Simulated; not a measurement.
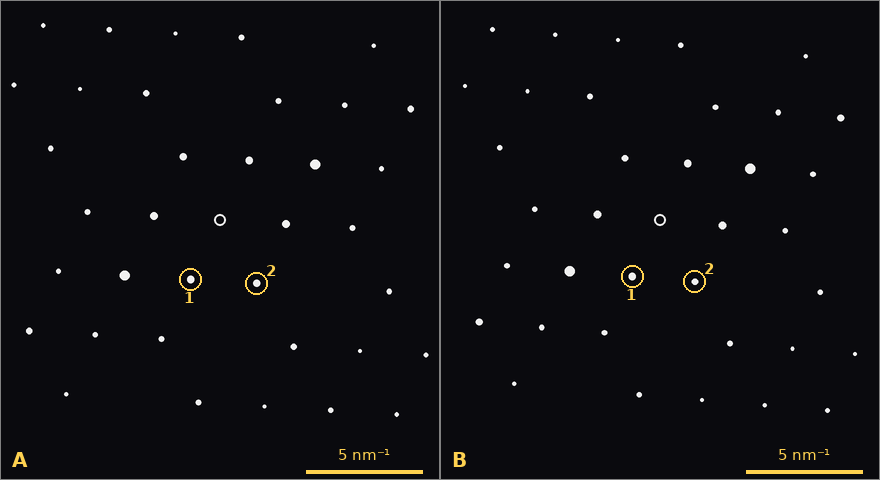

Kinematic electron diffraction patterns (300 kV, B = 0.5 Å², same scale) along [111] of the run's own cell, for the start and the end of one relaxation of KGaSb with the program, DFT, PAW plane waves, pbe. k mesh 9×9×3. The start is a generated model structure, and the relaxation ends in the nearest stationary point of its symmetry, not necessarily the ground state. Spot 1 is -1 0 1 and spot 2 is -1 -1 2 in both.

Start structure:

```
K Ga Sb
1.0
     2.09904    3.63565    0.00000
    -2.09904    3.63565    0.00000
     0.00000    0.00000   12.68209
K Ga Sb
2 2 2
Direct
  0.33330 0.33340 0.70180
  0.66660 0.66670 0.20180
  0.00000 0.00000 0.00000
  0.00000 0.00000 0.50000
  0.33330 0.33340 0.39230
  0.66660 0.66670 0.89230
```

Question: Which pattern belongs to the start structure, and which to the relaxed one?

Answer: A is the start: its cell gives d(1) = 3.495 Å, d(2) = 3.154 Å and an angle of 56.4°. B is the relaxed structure, with d(1) = 3.684 Å (+5.4 %), d(2) = 3.266 Å (+3.6 %) and 55.7°.

Question: What did the relaxation do to the structure and the energy?

Answer: The volume changed by +8.9 % to 35.13 Å³ an atom; with the mean shift removed, the atoms moved by up to 0.18 Å relative to the cell; the space group stayed P6_3mc (No. 186); the free energy fell by 84 meV an atom. Relaxed cell: a = 4.461 Å, b = 4.461 Å, c = 12.228 Å, α = 90.00°, β = 90.00°, γ = 60.00°.

Run time: the run behind this (6 atoms in its input) needed 1.8 min (wall time) on 2 threads (processor not recorded). Command: `dft run input.yaml --threads 2 --pin off --max-ram 2560MiB --backend cpu --events-out ev --progress --plain --runs-dir out`. The program was a development build.
